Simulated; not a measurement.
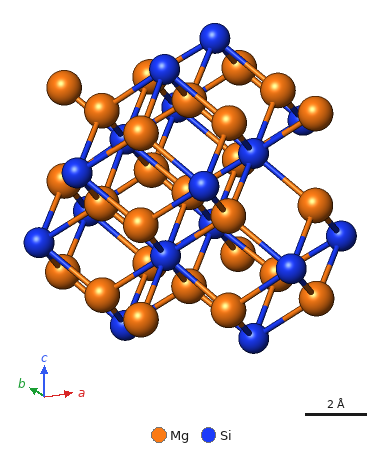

A defect cell of composition Mg$_{63}$Si$_{31}$, before the relaxation. A ball-and-stick model of the atoms within 5.8 Å of the atom that moves most (axes of the cell of the calculation (origin shifted)), seen slightly off an axis.

Theory: DFT, PBEsol, PAW, plane waves.

Settings: plane-wave cutoff 420 eV; k-point mesh 1 × 1 × 1; mesh shifted by (0.25, 0.25, 0.25); no spin polarisation; atoms relaxed in a fixed cell; force threshold 0.03 eV/Å; at most 80 steps.

```xyz
94
Lattice="12.6495 0.0000 0.0000 0.0000 12.6495 0.0000 0.0000 0.0000 12.6495" Properties=species:S:1:pos:R:3 pbc="T T T"
Mg    4.7378    1.6110    1.5790
Mg    4.7336    1.5871    7.9206
Mg    4.7055    7.9482    1.5610
Mg   11.0571    1.5808    1.6051
Mg   11.0832    1.5477    7.9037
Mg   11.0919    7.9332    1.5586
Mg   11.0634    7.9220    7.8870
Mg    1.5806    4.7807    1.5926
Mg    1.5646    4.7142    7.9130
Mg    1.5789   11.0484    1.5737
Mg    1.5774   11.0573    7.9137
Mg    7.8997    4.7013    1.6041
Mg    7.9198    4.7328    7.9333
Mg    7.9131   11.0319    1.5876
Mg    7.9260   11.0989    7.8945
Mg    1.5906    1.5906    4.7276
Mg    1.5588    1.5605   11.0538
Mg    1.5531    7.9194    4.7283
Mg    1.5705    7.9308   11.0700
Mg    7.9562    1.6185    4.7828
Mg    7.9084    1.5745   11.0800
Mg    7.9156    7.9227    4.7211
Mg    7.8799    7.9449   11.0807
Mg    1.5610    1.5977    1.5978
Mg    1.6060    1.5877    7.9129
Mg    1.5825    7.8945    1.5993
Mg    1.5708    7.9362    7.9288
Mg    7.8969    1.5979    1.6139
Mg    7.9131    1.5737    7.9472
Mg    7.8902    7.9198    1.6007
Mg    7.9135    7.9035    7.9081
Mg    4.7344    4.7129    4.7540
Mg    4.7085    4.7370   11.0627
Mg    4.6944   11.0729    4.7052
Mg    4.7347   11.0631   11.0612
Mg   11.0977    4.7700    4.7001
Mg   11.0942    4.7606   11.0630
Mg   11.0370   11.0509    4.7879
Mg   11.0896   11.0652   11.0576
Mg    4.7060    4.7297    1.5782
Mg    4.7210    4.7757    7.9169
Mg    4.7391   11.0697    1.5585
Mg    4.7436   11.0583    7.9287
Mg   11.0406    4.7439    1.6076
Mg   11.0927    4.7743    7.9252
Mg   11.0611   11.0501    1.5956
Mg   11.0865   11.0423    7.8849
Mg    4.7530    1.5804    4.7716
Mg    4.7269    1.5867   11.0563
Mg    4.7337    7.9285    4.7893
Mg    4.7375    7.8920   11.0694
Mg   11.0573    1.5904    4.7737
Mg   11.0945    1.5915   11.0678
Mg   11.0756    7.8981    4.7688
Mg   11.0656    7.9115   11.0570
Mg    1.5670    4.7091    4.6978
Mg    1.6023    4.7298   11.0765
Mg    1.5497   11.0980    4.7314
Mg    1.5412   11.0932   11.0860
Mg    7.9126    4.7198    4.7371
Mg    7.9138    4.7200   11.0880
Mg    7.8761   11.0927    4.7708
Mg    7.9265   11.0627   11.0758
Si   12.6435   12.6278    6.3020
Si   12.6336    6.3409    0.0331
Si    0.0107    6.3204    6.3319
Si    6.3568   12.6368   12.6149
Si    6.3446    0.0091    6.2829
Si    6.3322    6.2994   12.6469
Si    6.3344    6.3289    6.3171
Si    3.1857    3.1247   12.6422
Si    3.1375    3.1405    6.3342
Si    3.1646    9.4838   12.6234
Si    3.1250    9.4679    6.3057
Si    9.5023    3.1262    0.0027
Si    9.4605    3.1255    6.3101
Si    9.4884    9.4901   12.6416
Si    9.4997    9.4916    6.3346
Si    3.1867    0.0163    3.1592
Si    3.1905    0.0261    9.4780
Si    3.1771    6.3172    3.1698
Si    3.1682    6.3080    9.4810
Si    9.4727    0.0281    3.1521
Si    9.5170   12.6428    9.5071
Si    9.4817    6.3385    3.1602
Si    9.4792    6.3183    9.4986
Si    0.0199    3.1162    3.1880
Si    0.0007    3.1494    9.4823
Si   12.5955    9.4840    3.1809
Si   12.5992    9.5221    9.5175
Si    6.3442    3.1724    3.1555
Si    6.3236    3.1196    9.4858
Si    6.3202    9.4751    3.1535
Si    6.3299    9.4755    9.4881
```

Where does the relaxation end?

The energy falls by 1.001 eV per cell of the calculation in 3 geometry steps. The largest force component goes from 0.73 to 0.02 eV/Å. The largest move is that of Mg27, 0.24 Å roughly along +a. Largest moves by element: Mg 0.24 Å, Si 0.12 Å. The cell stays as it was. Among the contacts that change: Mg51–Si73 2.725 → 2.866 Å, Mg43–Si80 2.725 → 2.862 Å, Mg43–Si74 2.790 → 2.658 Å, Mg59–Si80 2.795 → 2.692 Å. Among the angles between lasting bonds that change: Si74–Mg27–Si82 109.7° → 122.3°, Si66–Mg27–Si90 109.7° → 102.5°, Si73–Mg59–Si80 107.7° → 111.6°.

Step by step:

| step | E − E(0), meV/atom | largest force component, eV/Å |
| --- | --- | --- |
| 0 | 0.00 | 0.7327 |
| 1 | -8.72 | 0.2674 |
| 2 | -10.49 | 0.0576 |
| 3 | -10.65 | 0.0197 |

After the run, drawn alike:

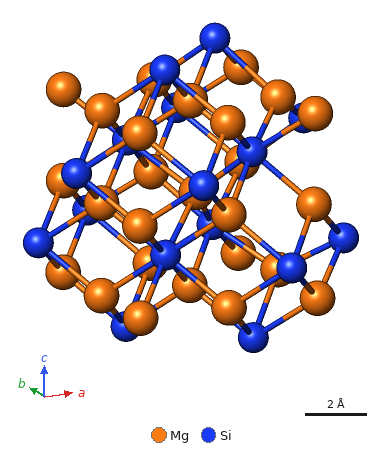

Time and hardware: the PBEsol relaxation behind this (94 atoms in its input) took 22 s on one NVIDIA H100 GPU, with 4 threads of AMD EPYC 7R13. The command was `dft run in.yaml --threads 4 --pin off --max-ram 61750MiB --runs-dir r --events-out ev --progress --plain --backend cuda --devices 0, --max-vram 37GiB`. The host was shared, so the time is rough. The program was a development build.
